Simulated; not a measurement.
**CuSe in the rock-salt structure: parallel and opposed starts**

Aim: find out whether CuSe in the rock-salt structure keeps magnetic moments.

Program: an electronic-structure code. Level of theory: LDA with U = 4.8 eV on Cu d; plane waves, collinear spin, no spin–orbit coupling. Results are calculated unless marked as measured.

### Step 1. The starting structure

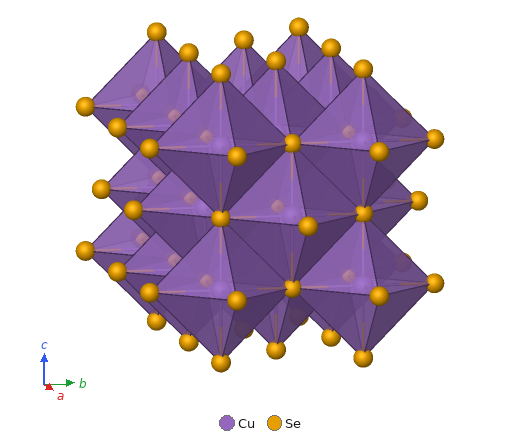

Start, viewed slightly off an axis; copper purple, selenium orange. 2×1×1 cells are drawn. This picture shows the conventional cell, with its axes. Some periodic images of atoms are drawn too.

This cell was built for the study (rocksalt prototype, lattice guessed from radii), not taken from an experiment; the compound need not form in this structure.

The cell was relaxed beforehand under PBEsol with U = 6 eV on Cu d, from parallel moments.

### Step 2. Which atoms carry moments

One run in the crystal's own cell, under LDA with U = 4.8 eV on Cu d, shows which elements keep a moment. Transition or f elements with 0.3 μB or more enter the spin model; moments induced on other atoms do not.

The input, input.yaml:

```yaml
crystal:
  lattice:
    - [0.0, 2.5384081008, 2.5384081008]
    - [2.5384081008, 0.0, 2.5384081008]
    - [2.5384081008, 2.5384081008, 0.0]
  atoms:
    - { symbol: Cu, position: [0.0, 0.0, 0.0], spin: 1.0 }
    - { symbol: Se, position: [0.5, 0.5, 0.5] }
magnetization:
  spin_polarized: true
kpoints:
  mp_grid: { grid: [9, 9, 9] }
hamiltonian:
  xc: lda
  hubbard: { sites: [{ species: Cu, l: d, u_eff: 4.8 }] }
scf:
  occupations: { method: fermi_dirac, width: 0.05 }
output:
  eigenvalues: true
```

The run is started by

```bash
$ dft run input.yaml --threads 1 --pin off --max-ram 3072MiB --backend cpu --events-out ev --progress --plain --runs-dir out
```

Numbers of over 12 decimals in the logs are rounded to 6 here.

The log of the run:

```text
Cu: projections on atomic orbitals take those of the free atom [Ne] 3s2 3p6 3d10 4s1, of charge +0.00 (hamiltonian.pseudopotentials.projection_atoms); the dataset's partial waves leave at most 2.0e-6 of an orbital's norm unspanned inside its sphere
Se: projections on atomic orbitals take those of the free atom [Ar] 3d10 4s2 4p4, of charge +0.00 (hamiltonian.pseudopotentials.projection_atoms); the dataset's partial waves leave at most 2.3e-6 of an orbital's norm unspanned inside its sphere
Engine: dft, x86_64-unknown-linux-gnu
Pseudopotentials: kind: paw
Pseudopotential: Cu, paw, valence charge 19, recommended cutoff 420 eV (normal), Cu.paw
Pseudopotential: Se, paw, valence charge 16, recommended cutoff 420 eV (normal), Se.paw
Functional definition: SPW92
  exchange = slater_x
  correlation = pw_c
Crystal: 2 atoms, lattice volume = 32.713 Å³
Basis set: ecut = 420 eV, 609 PW (Γ)
Bands: 22, of which v1, the nominal top of the filled ones, is band 18 counted from 1 (17 counted from 0)
Symmetry: 48 space group operations
Space group: Fm-3m (ITA 225), of the structure as read, at distance tolerance 3.2e-5 Å
Magnetic group: BNS 225.116 (UNI 1618), of the structure as read, at distance tolerance 3.2e-5 Å
k-points: 35 of 729
Non-local potential: Cu, projectors of the file, l = 0: 3, l = 1: 2, l = 2: 3, l = 3: 1
Non-local potential: Se, projectors of the file, l = 0: 2, l = 1: 2, l = 2: 3, l = 3: 1
PAW form: soft (Blöchl's): semilocal exchange-correlation on the pseudo side does not see the compensation charge
PAW frozen core: Cu, regenerated for the run's functional, and the local potential with it (the file was generated under x = pbe(κ = 0.804, μ = 0.219515), c = pbe(β = 0.066725))
PAW frozen core: Se, regenerated for the run's functional, and the local potential with it (the file was generated under x = pbe(κ = 0.804, μ = 0.219515), c = pbe(β = 0.066725))
PAW one-centre angular grid: Cu, 590 points (default); XC on 64 Gauss nodes
PAW one-centre angular grid: Se, 590 points (default); XC on 64 Gauss nodes
Initial density: superposition of atomic densities (chi_scale 0.1, normalization cell)
Starting moments: Σ|m| = 1 μB on 1 of 2 sites
Initial wavefunctions: pseudopotential atomic-orbital guess
Functional: x = slater, c = lda
SCF iter   1: F=—  HF=-11938.916412 eV  |F-HF|=—  |Δ(HF+E_count)|=         —  Δρ=1.25e-1 (↑1.25e-1 ↓1.60e-2)  dr2=4.21e0  dr2_m=1.07e0  M=0.310 μB ∫|m|=0.335 μB  β_m=0.30  ethr=3.10e-3  ⟨swp⟩=5.0  Hψ=6416  notcnv=0
preconditioner: auto → Kerker (q_TF=auto, 2.759 Å⁻¹)  [metal: Δε(μ)=0.031 eV  Ē_g=10.946 eV  σ=0.050 eV  W_gap=0.15  n_scr=14 (ndim 8)  ℏωp=26.8 eV  f_vac=0.000  D(μ)=1.33/eV (n_scr^D=14)]
[...]
SCF iter  13: F=—  HF=-11938.484807 eV  |F-HF|=—  |Δ(HF+E_count)|=   6.05e-8  Δρ=7.11e-6 (↑6.83e-6 ↓7.11e-6)  dr2=1.57e-8  dr2_m=9.84e-9  M=0.000 μB ∫|m|=0.000 μB  β_m=0.86  ethr=2.86e-10  ⟨swp⟩=1.2  Hψ=4608  notcnv=0
iter 14 did not close the SCF: its close was put off for a magnetic moment that had not settled (scf_convergence_deferred on its scf_iter line)
SCF iter  14: F=-11938.484807 eV  HF=-11938.484807 eV  |F-HF|=8.11e-10  |Δ(HF+E_count)|=   1.39e-8  Δρ=3.59e-6 (↑3.59e-6 ↓3.50e-6)  dr2=4.78e-9  dr2_m=1.16e-9  M=0.000 μB ∫|m|=0.000 μB  β_m=0.88  ethr=4.50e-11  ⟨swp⟩=3.5  Hψ=3811  notcnv=0
SCF iter  15: F=-11938.484807 eV  HF=-11938.484807 eV  |F-HF|=3.64e-12  |Δ(HF+E_count)|=   2.19e-9  Δρ=1.92e-7 (↑1.18e-7 ↓1.92e-7)  dr2=4.78e-12  dr2_m=5.81e-12  M=-0.000 μB ∫|m|=0.000 μB  ethr=1.37e-11  ⟨swp⟩=1.0  Hψ=4319  notcnv=0
SCF 1 converged in 15 iterations: F = -11938.484807 eV  dr2 = 4.78e-12
[...]
WARN: the starting moments were not kept: the SCF closed with an absolute magnetisation of 1.8e-6 μB, where they sum to 1 μB in size (1 site). That is at most 0.1 of that sum. Measured as dr2_m measures the in/out step, that magnetisation stands 1.7e-12 eV from none, at or under the dr2_threshold of 1.0e-7 eV: it is no larger than a step whose dr2_m would equal this threshold. The system may hold no moment; this SCF  [...]
SCF converged after 15 iterations
Magnetization: -0.0000 μB (17.5000 up, 17.5000 down)
Absolute magnetization: 0.0000 μB (∫|ρ↑−ρ↓|, with the PAW one-centre terms)
Spin contamination: 0.0000 ħ² per cell (⟨S²⟩ above its minimum at these occupations)
Per-site moments (μB) at R_I (Å): [(-4.611677282682856e-7, 1.04709334158), (-8.029176045477822e-7, 1.04709334158)]
Free energy (F): -11938.484807 eV
Harris-Foulkes:  -11938.484807 eV  (|F-HF|=3.64e-12)
Internal energy: -11938.473232 eV  (E = F + TS)
E sigma→0 (E₀):  -11938.479020 eV
Entropy (-TS):   -0.011575 eV (-5.787 meV/atom)
Fermi energy:    12.158974 eV
--- Per-component energies (eV) ---
  E_band       = -769.279808
  E_kinetic    = 420.507007
  E_local      = -6696.274002  (includes V_loc(G=0)·N_el)
  E_nonlocal   = -183.766623
  E_hartree    = 3090.637675
  E_xc         = -191.787217
  E_vxc        = -212.880338  (∫ρ·V_xc dr)
  E_hubbard    = 0.518666  (on-site DFT+U / exact-exchange correction)
  E_vhub       = -22.419505  (the Hubbard potential's part of the band-sum identity)
  E_paw        = -3429.528265  (= ΣΔE_a)
  E_vpaw       = -255.721306  (= ΣTr[D̂ρ^β])
  E_aug_tail   = -0.000354  (compensation charges beyond the density's cutoff)
  E_ewald      = -4951.447140
  E_core_change = 2.667022  (= ΣΔE_core)
  E_smearing   = -0.011575  (= −TS)
  E_closure    = 0.000000  (closes the sum)
  Σ components = -11938.484807   (vs F -11938.484807, Δ=0.00e0)
--- Band table (eV; the first three rows and the last of 70) ---
  k-point 0 ↑: bands = [... 14 lower, 7.9849, 11.9509, 11.9509, 11.9509, 15.3245, 22.1572, 22.1572, 22.1572]
  k-point 1 ↑: bands = [... 14 lower, 7.9113, 10.8916, 12.1085, 12.1085, 16.3182, 21.1177, 22.0446, 22.0446]
  k-point 2 ↑: bands = [... 14 lower, 7.9682, 9.4558, 12.4893, 12.4893, 17.2310, 20.7252, 20.7401, 20.7401]
  k-point 34 ↓: bands = [... 14 lower, 8.5266, 9.0788, 9.1737, 10.0455, 17.1118, 19.8022, 20.8025, 22.3667]
Occupation matrices written to <dir>
```

Run time: 4.8 s. Hardware: 1 thread of Intel Xeon Platinum 8375C at 2.90GHz (Ice Lake), shared host; peak memory 0.39 GiB.

No atom keeps a moment above 0.05 μB.

The run ends non-magnetic; no element reaches 0.3 μB.

### Step 3. Parallel start

The parallel start is run again with a narrower occupation width, which is kinder to small moments.

input.yaml: that of step 2 with these lines changed.

```diff
@@ -16,3 +16,3 @@
 scf:
-  occupations: { method: fermi_dirac, width: 0.05 }
+  occupations: { method: fermi_dirac, width: 0.04 }
 output:
```

The log of the run:

```text
[...]
Crystal: 2 atoms, lattice volume = 32.713 Å³
Basis set: ecut = 420 eV, 609 PW (Γ)
Bands: 22, of which v1, the nominal top of the filled ones, is band 18 counted from 1 (17 counted from 0)
[... 1 set-up line left out ...]
[...]
k-points: 35 of 729
[...]
Starting moments: Σ|m| = 1 μB on 1 of 2 sites
[...]
SCF iter   1: F=—  HF=-11938.914482 eV  |F-HF|=—  |Δ(HF+E_count)|=         —  Δρ=1.25e-1 (↑1.25e-1 ↓1.59e-2)  dr2=4.22e0  dr2_m=1.08e0  M=0.308 μB ∫|m|=0.333 μB  β_m=0.30  ethr=3.10e-3  ⟨swp⟩=4.9  Hψ=6484  notcnv=0
[...]
SCF iter  15: F=-11938.482579 eV  HF=-11938.482579 eV  |F-HF|=0.00e0  |Δ(HF+E_count)|=   2.81e-9  Δρ=3.82e-7 (↑1.94e-7 ↓3.82e-7)  dr2=2.59e-11  dr2_m=1.91e-11  M=-0.000 μB ∫|m|=0.000 μB  ethr=3.55e-11  ⟨swp⟩=1.0  Hψ=4299  notcnv=0
SCF 1 converged in 15 iterations: F = -11938.482579 eV  dr2 = 2.59e-11
[...]
SCF converged after 15 iterations
Magnetization: -0.0000 μB (17.5000 up, 17.5000 down)
Absolute magnetization: 0.0000 μB (∫|ρ↑−ρ↓|, with the PAW one-centre terms)
[...]
Per-site moments (μB) at R_I (Å): [(-1.4605566550900189e-6, 1.04709334158), (-2.6485117397228343e-6, 1.04709334158)]
Free energy (F): -11938.482579 eV
[...]
Internal energy: -11938.473993 eV  (E = F + TS)
E sigma→0 (E₀):  -11938.478286 eV
Entropy (-TS):   -0.008586 eV (-4.293 meV/atom)
Fermi energy:    12.156040 eV
[...]
--- Band table (eV; the first three rows and the last of 70) ---
  k-point 0 ↑: bands = [... 14 lower, 7.9845, 11.9510, 11.9510, 11.9510, 15.3245, 22.1571, 22.1571, 22.1571]
  k-point 1 ↑: bands = [... 14 lower, 7.9109, 10.8917, 12.1086, 12.1086, 16.3183, 21.1177, 22.0445, 22.0445]
  k-point 2 ↑: bands = [... 14 lower, 7.9678, 9.4557, 12.4893, 12.4893, 17.2310, 20.7252, 20.7401, 20.7401]
  k-point 34 ↓: bands = [... 14 lower, 8.5262, 9.0785, 9.1735, 10.0453, 17.1118, 19.8022, 20.8026, 22.3667]
Occupation matrices written to <dir>
```

Wall time 3.5 s (1 thread); peak memory 0.39 GiB.

No atom keeps a moment above 0.05 μB.

The run ends non-magnetic.

### Step 4. Compensated q=(0,0,1/2) +− start

Some crystals lose a parallel moment but keep an opposed one, so this pattern is tried.

input.yaml, the sections that differ from step 3:

```yaml
crystal:
  lattice:
    - [0.0, 2.5384081008, 2.5384081008]
    - [2.5384081008, 0.0, 2.5384081008]
    - [5.0768162015, 5.0768162015, 0.0]
  atoms:
    - { symbol: Cu, position: [0.0, 0.0, 0.0], spin: 1.0 }
    - { symbol: Cu, position: [0.0, 0.0, 0.5], spin: -1.0 }
    - { symbol: Se, position: [0.5, 0.5, 0.25] }
    - { symbol: Se, position: [0.5, 0.5, 0.75] }
kpoints:
  mp_grid: { grid: [10, 10, 5] }
output:
  eigenvalues: true
  write_density: true
  write_potential: true
  elf: true
  volumetric_format: npy
# magnetization, hamiltonian, scf: as in step 3
```

The log of the run:

```text
[...]
Crystal: 4 atoms, lattice volume = 65.425 Å³
Basis set: ecut = 420 eV, 1237 PW (Γ)
Bands: 44, of which v1, the nominal top of the filled ones, is band 35 counted from 1 (34 counted from 0)
Symmetry: 12 space group operations
[...]
k-points: 58 of 500
[...]
Starting moments: Σ|m| = 2 μB on 2 of 4 sites
[...]
k-point 1 ↑: bands = [... 31 lower, 11.0522, 12.0826, 12.0826, 13.1306, 13.1306, 16.1769, 16.5689, 18.8466, ... 5 higher]
  k-point 2 ↑: bands = [... 31 lower, 9.6885, 12.4052, 12.4052, 12.7969, 12.7969, 17.0432, 17.1685, 19.7578, ... 5 higher]
  k-point 57 ↓: bands = [... 31 lower, 9.1851, 9.4350, 9.4922, 10.2327, 12.3315, 16.3734, 17.3065, 19.3836, ... 5 higher]
Occupation matrices written to <dir>
[key lines of the parts left out:]
SCF converged after 14 iterations
Magnetization: 0.0000 μB (35.0000 up, 35.0000 down)
Free energy (F): -23877.000149 eV
Fermi energy:    12.222627 eV
```

Elapsed: 11 s, on 1 thread; peak memory 0.58 GiB.

No atom keeps a moment above 0.05 μB.

The run ends non-magnetic.

### Step 5. Compensated q=(0,1/2,1/2) +− start

Some crystals lose a parallel moment but keep an opposed one, so this pattern is tried.

This run holds the same structure in another cell (b 3.590 → 7.180 Å, c 7.180 → 6.218 Å, α 60.0 → 30.0°, β 60.0 → 54.7°).

input.yaml, the sections that differ from step 4:

```yaml
crystal:
  lattice:
    - [0.0, 2.5384081008, 2.5384081008]
    - [5.0768162015, 0.0, 5.0768162015]
    - [5.0768162015, 2.5384081008, 2.5384081008]
  atoms:
    - { symbol: Cu, position: [0.0, 0.0, 0.0], spin: 1.0 }
    - { symbol: Cu, position: [0.0, 0.5, 0.0], spin: -1.0 }
    - { symbol: Se, position: [0.5, 0.0, 0.5] }
    - { symbol: Se, position: [0.5, 0.5, 0.5] }
kpoints:
  mp_grid: { grid: [9, 9, 9] }
output:
  eigenvalues: true
# magnetization, hamiltonian, scf: as in step 4
```

The log of the run:

```text
[...]
k-point 1 ↑: bands = [... 31 lower, 9.6056, 10.1484, 10.8895, 12.1043, 12.1074, 13.9114, 16.3171, 18.7309, ... 5 higher]
  k-point 2 ↑: bands = [... 31 lower, 9.4568, 10.3492, 11.0918, 12.4863, 12.4890, 15.3029, 17.2303, 19.6885, ... 5 higher]
  k-point 74 ↓: bands = [... 31 lower, 9.0836, 9.1580, 9.1758, 10.0475, 10.1616, 16.9631, 17.1119, 19.8038, ... 5 higher]
Occupation matrices written to <dir>
[key lines of the parts left out:]
SCF converged after 15 iterations
Magnetization: 0.0000 μB (35.0000 up, 35.0000 down)
Free energy (F): -23876.976870 eV
Fermi energy:    12.132395 eV
```

Wall time 15 s (1 thread); peak memory 0.65 GiB.

No atom keeps a moment above 0.05 μB.

The run ends non-magnetic.

### Step 6. Results

- start “parallel +”: non-magnetic
- start “compensated q=(0,0,1/2) +−”: non-magnetic
- start “compensated q=(0,1/2,1/2) +−”: non-magnetic

CuSe in the rock-salt structure keeps no moment at this level from any start that finished. In an undistorted cell degenerate orbitals stay equally filled, which can quench a moment that a distorted cell would keep. The cell was built from a prototype and relaxed; a distortion that needs a larger cell, or another structure that the compound may prefer, is not captured.

[Logs and program files are shortened in this print: banners, set-up blocks, solver, clock and traceback lines can be left out without a mark of their own.]

[Logs are printed without paths, hosts, clocks, repeated set-up lines and the standing remarks that a program may print on its own settings, such as how far it seeks lower states.]

[Hosts, paths, dates, database ids (printed as entryN), source tags and the programs' standing remarks are cut or masked in the printed files.]

[Where a cell is said to come from a database of computed structures, the database is the Materials Project.]
